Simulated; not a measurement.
# 2H-WTe₂ 5 layers, 2H (AA'): how its atoms lie

2H-WTe₂ 5 layers, 2H (AA'); a = 3.502 Å in the plane. This is the relaxed structure, by PBE with D3(BJ) dispersion.

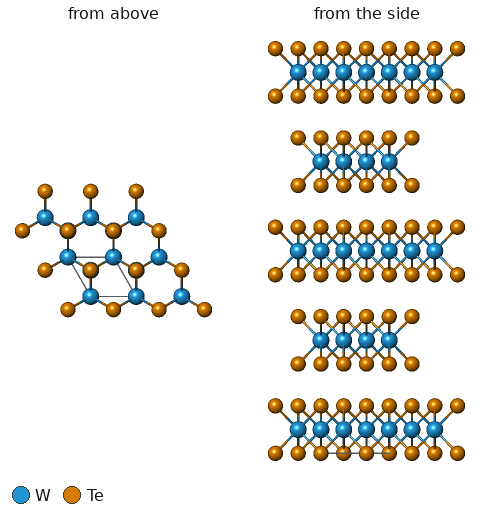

Five layers lie on one another. The gap between them, from the highest nuclei of one to the lowest of the next, measures 3.22 Å, and no bonds cross it. The closest atoms on its two sides are 3.80 Å apart. Each W has six Te neighbours, 2.72 Å away, at the corners of a trigonal prism. Seen from above, the lower neighbours of W hide right under the upper ones, as in any trigonal prism that stands upright.

Cost of the run (cell relaxation, PBE-D3(BJ), Te2W, 15 atoms, k-mesh 12×12×1, cutoff 420 eV): 30 min of wall time on 4 threads of Arm Neoverse V1, shared host.
